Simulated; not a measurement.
# BPdRu3: from a guess to a relaxed structure, part 2 of 2

The task: take a trial cell of BPdRu3 to zero force and stress.

DFT PBE, scalar-relativistic, plane waves, PAW. The steps go on from the part before.

### 4 Spin check on a coarse mesh

File input.yaml:

```yaml
crystal:
  lattice:
    - [4.0548117767, 0.0, 0.0]
    - [0.0, 4.0548117767, 0.0]
    - [0.0, 0.0, 4.0548117767]
  atoms:
    - { symbol: B, position: [0.5, 0.5, 0.5] }
    - { symbol: Ru, position: [0.0, 0.5, 0.5], spin: 1.0 }
    - { symbol: Ru, position: [0.5, 0.0, 0.5], spin: 1.0 }
    - { symbol: Ru, position: [0.5, 0.5, 0.0], spin: 1.0 }
    - { symbol: Pd, position: [0.0, 0.0, 0.0], spin: 1.0 }
basis:
  ecutwfc: 420
kpoints:
  mp_grid: { grid: [4, 4, 4] }
hamiltonian:
  xc: pbe
scf:
  occupations: { method: gaussian, width: 0.1 }
  lower_state_search: "off"
output:
  forces: true
  stress: true
  eigenvalues: true
  populations: true
magnetization:
  spin_polarized: true
```

On the command line:

```
> dft run input.yaml --threads 1 --pin off --max-ram 2560MiB --backend cpu --events-out ev --progress --plain --runs-dir out
```

The log of the run (excerpt; [...] marks lines left out):

```text
[...]
SCF converged after 18 iterations
Magnetization: -0.0000 μB (34.5000 up, 34.5000 down)
Absolute magnetization: 0.0000 μB (∫|ρ↑−ρ↓|, with the PAW one-centre terms)
Spin contamination: 0.0000 ħ² per cell (⟨S²⟩ above its minimum at these occupations)
Per-site moments (μB) at R_I (Å): [(-3.8585024981038165e-7, 0.8363049289443751), (-1.7888275750824992e-6, 0.8363049289443751), (-1.7888275749893137e-6, 0.8363049289443751), (-1.7888275751511457e-6, 0.8363049289443751), (-1.5520658875184625e-6, 1.1827137727926027)]
Free energy (F): -24763.503204 eV
[...]
E sigma→0 (E₀):  -24763.492629 eV
Entropy (-TS):   -0.021150 eV (-4.230 meV/atom)
Fermi energy:    19.437938 eV
[...]
--- Forces (eV/Å), atoms counted from 1 ---
  atom   1  B      0.00000000     0.00000000     0.00000000
  atom   2  Ru     0.00000000     0.00000000     0.00000000
  atom   3  Ru     0.00000000    -0.00000000     0.00000000
  atom   4  Ru     0.00000000     0.00000000     0.00000000
  atom   5  Pd    -0.00000000     0.00000000    -0.00000000
[...]
--- Stress (GPa, compression-positive) ---
        0.200628       0.000000       0.000000
        0.000000       0.200628       0.000000
        0.000000       0.000000       0.200628
  P = ⅓ Tr σ = 0.2006 GPa (2.006 kbar)
--- Band table (eV; the first three rows and the last of 20) ---
[...]
--- Löwdin populations: 5 sites ---
  site symbol       q [e]    m [muB]
     0      B      3.7159    -0.0000
     1     Ru     15.8984    -0.0000
     2     Ru     15.8984    -0.0000
     3     Ru     15.8984    -0.0000
     4     Pd     17.0978    -0.0000
  spilling = 0.007117 (of n_electrons = 69.000000)
```

Wall time 7 s (1 thread of Intel Xeon at 2.70GHz, shared host); peak memory 0.38 GiB.

Per atom:

| atom | Löwdin electrons |
| --- | --- |
| B1 | 3.72 |
| Ru2 | 15.90 |
| Ru3 | 15.90 |
| Ru4 | 15.90 |
| Pd5 | 17.10 |

The Löwdin counts miss 0.49 of the 69 electrons, which the atomic orbitals do not span, so they are no charges.

The same cell is solved with trial moments on Pd and Ru. The largest site moment that stays is 0.00 μB and the cell's total 0.00 μB. The workflow keeps spin only above 0.25 μB on a site, so the next run goes without spin.

### 5 Relaxation on the finer mesh

The end of the coarse run is made exact in the group found at a tolerance of 0.06 Å and reduced to its primitive cell.

File input.yaml:

```yaml
crystal:
  lattice:
    - [4.0548117767, 0.0, 0.0]
    - [0.0, 4.0548117767, 0.0]
    - [0.0, 0.0, 4.0548117767]
  atoms:
    - { symbol: B, position: [0.5, 0.5, 0.5] }
    - { symbol: Ru, position: [0.0, 0.5, 0.5] }
    - { symbol: Ru, position: [0.5, 0.0, 0.5] }
    - { symbol: Ru, position: [0.5, 0.5, 0.0] }
    - { symbol: Pd, position: [0.0, 0.0, 0.0] }
basis:
  ecutwfc: 420
kpoints:
  mp_grid: { grid: [10, 10, 10] }
hamiltonian:
  xc: pbe
scf:
  occupations: { method: gaussian, width: 0.1 }
output:
  forces: true
  stress: true
  eigenvalues: true
  write_density: true
  write_potential: true
  elf: true
  volumetric_format: npy
relax:
  adjacent_minimum: "off"
  f_tol: 0.01
  max_steps: 80
  cell: { stress_tol: 0.05 }
```

On the command line:

```
> dft run input.yaml --threads 1 --pin off --max-ram 2560MiB --backend cpu --events-out ev --progress --plain --runs-dir out
```

The log of the run (excerpt; [...] marks lines left out):

```text
Warning: RAYON_NUM_THREADS=1 ignored (pool sized by the plan → 1); use --threads N
[...]
[... 5 set-up lines as earlier in the session ...]
[...]
Crystal: 5 atoms, lattice volume = 66.667 Å³
Basis set: ecut = 420 eV, 1309 PW (Γ), exchange–correlation on 60×60×60 points (8 copies of the dense FFT grid, shifted against one another)
Bands: 42, of which v1, the nominal top of the filled ones, is band 35 counted from 1 (34 counted from 0)
[... 1 set-up line as earlier in the session ...]
Space group: Pm-3m (ITA 221), of the structure as read, at distance tolerance 4.1e-5 Å
k-points: 56 of 1000
[...]
  atom   5  Pd     0.00000000     0.00000000     0.00000000
[...]
--- Stress (GPa, compression-positive) ---
        0.039474       0.000000       0.000000
        0.000000       0.039474       0.000000
       -0.000000       0.000000       0.039474
  P = ⅓ Tr σ = 0.0395 GPa (0.395 kbar)
--- Band table (eV; the first three rows and the last of 56) ---
[...]
--- Relaxed structure (2 steps of the walk, 2 accepted, 1 SCFs on fresh bases) ---
  F+E_penalty+E_count = -24763.53192376 eV   max|allowed force component| = 1.662e-29 eV/Å   (the final SCF, on the basis selected at the relaxed cell)
  cell:  # Å, volume = 66.6224 Å³
    - [4.053903362756679, -1.2839532962581572e-34, 0.0]
    - [-1.2839532962581572e-34, 4.053903362756679, 0.0]
    - [0.0, 0.0, 4.053903362756679]
  atoms:
    - { symbol: B, position: [0.5, 0.5, 0.5] }
    - { symbol: Ru, position: [-4.353927825946491e-36, 0.5, 0.5] }
    - { symbol: Ru, position: [0.5, -1.1874348616217678e-36, 0.5] }
    - { symbol: Ru, position: [0.5, 0.5, -1.682199387297508e-36] }
    - { symbol: Pd, position: [2.879529539432793e-35, 2.2759168181083932e-36, 1.7811522924326557e-36] }
```

Run time: 33 s. Hardware: 1 thread of Intel Xeon at 2.70GHz, shared host; peak memory 0.46 GiB.

The steps of the relaxation:

```
step  E - E(step 1) (eV/cell)  largest force component (eV/Å)  pressure (GPa)  volume (Å³)
   1                   0.0000                          0.0000           -0.12        66.67
   2                   0.0000                          0.0000            0.04        66.62
   3                   0.0000                          0.0000            0.04        66.62
```

Step 1 is the start. Step 3 repeats the geometry before it on a plane-wave basis chosen anew for that cell, so its energy need not be comparable with the rows above.

|  | before | after | change |
| --- | --- | --- | --- |
| a (Å) | 4.055 | 4.054 | 0.0 % |
| b (Å) | 4.055 | 4.054 | 0.0 % |
| c (Å) | 4.055 | 4.054 | 0.0 % |
| volume (Å³/atom) | 13.33 | 13.32 | -0.1 % |
| shortest distance (Å) | 2.027 | 2.027 | 0.0 % |
| space group (0.01 Å) | Pm-3m | Pm-3m | same |

Forces and stress were held to the start's 48 operations: a distortion of lower symmetry was not tested.

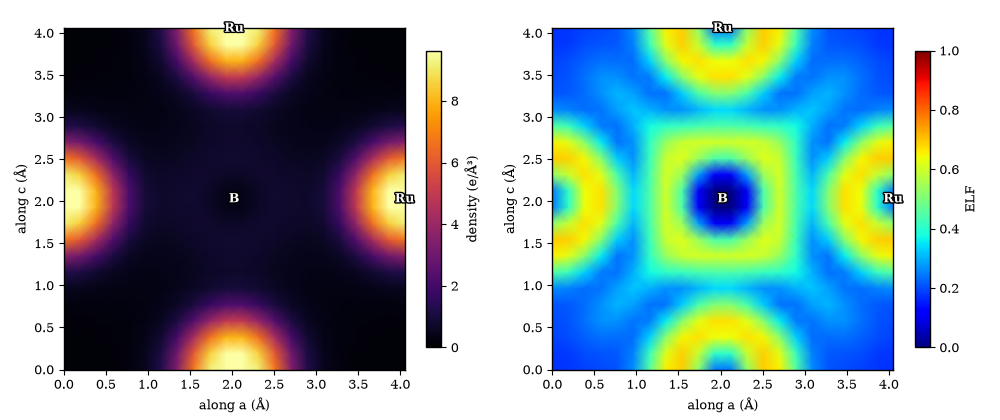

Density (left) and ELF (right) in a lattice plane of the grid's cell (edges 4.05 and 4.05 Å, at 0.500 of the third edge), which holds B and Ru. Only atoms in the plane are labelled. Both are smooth fields of the valence electrons: close to the nuclei they are not physical.

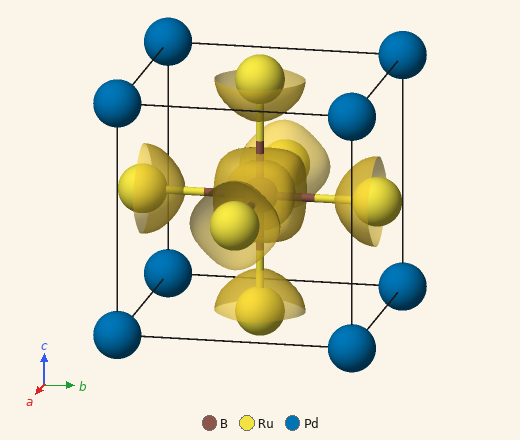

Surface of ELF = 0.57, drawn in one cell.

The highest ELF values outside the cores: 0.63 beside B, off the lines to its neighbours, 0.7 Å from B.

### 6 Summary of results

What follows sums up all 2 parts. Changes of volume or cell count from the first structure of part 1.

| quantity | value |
| --- | --- |
| symmetry at the end (tolerance 0.05 Å) | space group Pm-3m (No. 221) |
| conventional cell | a = 4.054 Å, b = 4.054 Å, c = 4.054 Å, α = 90.00°, β = 90.00°, γ = 90.00° |
| volume | 13.32 Å³/atom |
| energy over the elements | +0.26 eV/atom |
| gap on the mesh | none (metal) |

What this shows: The space group Pm-3m (No. 221) is kept, and the volume per atom grows by 16.6 % from the first guess. With a positive formation energy it can't be a ground state. No finished test with a distortion of lower symmetry is shown, so the end may be a saddle point. Other magnetic orders were not searched.
